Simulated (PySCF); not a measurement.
## Electronic structure of C3H11NOSi2 (SMILES CO[SiH2]/C=C\[SiH2]N) in real space

Input

```
{"job": {"kind": "nmr", "xc": "PBE0", "basis": "pcSseg-1"}, "charge": 0, "multiplicity": 1}
C      2.401112     0.715720     0.519727
O      1.703125    -0.333308     1.115122
Si     1.145846    -1.696446     0.425503
C     -0.012721    -1.379188    -1.030362
C     -0.982593    -0.467293    -1.081972
Si    -1.478990     0.713993     0.297831
N     -2.833192     1.551034    -0.376956
H      1.851986     1.118454    -0.335078
H      2.530687     1.502579     1.264388
H      3.385102     0.382642     0.178501
H      2.256311    -2.506291    -0.102993
H      0.508892    -2.281945     1.596292
H      0.142551    -2.002729    -1.908285
H     -1.556620    -0.379524    -2.001617
H     -0.512004     1.785361     0.548048
H     -1.751405    -0.040392     1.532659
H     -3.572234     1.014260    -0.802064
H     -3.234613     2.309390     0.149601
```

Command:

```sh
OMP_NUM_THREADS=1 python probes_run.py task.json out
```

Geometry: GFN2-xTB.

Computed with PBE0/pcSseg-1, SCF density, gas phase, non-relativistic (PySCF 2.14.0).

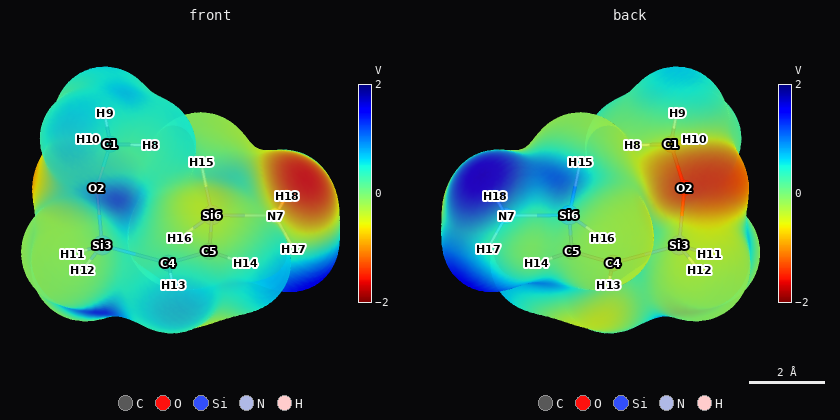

Figure 1. The electrostatic potential painted on the density surface at 0.002 e/bohr³, seen from the front and from behind; the colour scale runs from red (negative) to blue (positive).

### Where is the surface potential most negative and most positive?

The most negative region (about −1.5 V) lies over O2 and N7, the most positive (about +1.6 V) over H17 and H18.

### What dipole moment does the calculation give?

Its dipole moment is 1.47 D.

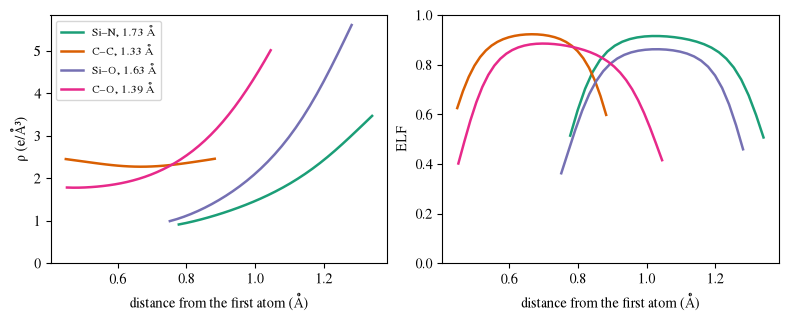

Figure 2. Total electron density and electron localisation function along straight lines between neighbouring atoms. The curves leave out the atomic cores.

### Compare the contacts.

Si–N (1.73 Å): ρ at the midpoint is about 1.1 e/Å³; the ELF peaks at about 0.90 between the atoms; a shared but strongly polarised pair.
C–C (1.33 Å): the density is about 2.3 e/Å³ at the midpoint; the ELF peaks at about 0.90 between the atoms; a multiple bond.
Si–O (1.63 Å): ρ is about 1.2 e/Å³ halfway; the ELF peaks at about 0.85 between the atoms (a short, strongly polar bond).
C–O (1.39 Å): ρ is about 2.1 e/Å³ halfway, with its minimum of 1.8 e/Å³ about 0.5 Å from C; the ELF peaks at about 0.90 between the atoms; a polar covalent bond.

The PBE0/pcSseg-1 NMR shielding run behind this (18 atoms in its input) took 66 s of wall time on one thread of Arm Neoverse N1, with a peak memory of 0.84 GiB. The host was shared with other jobs.
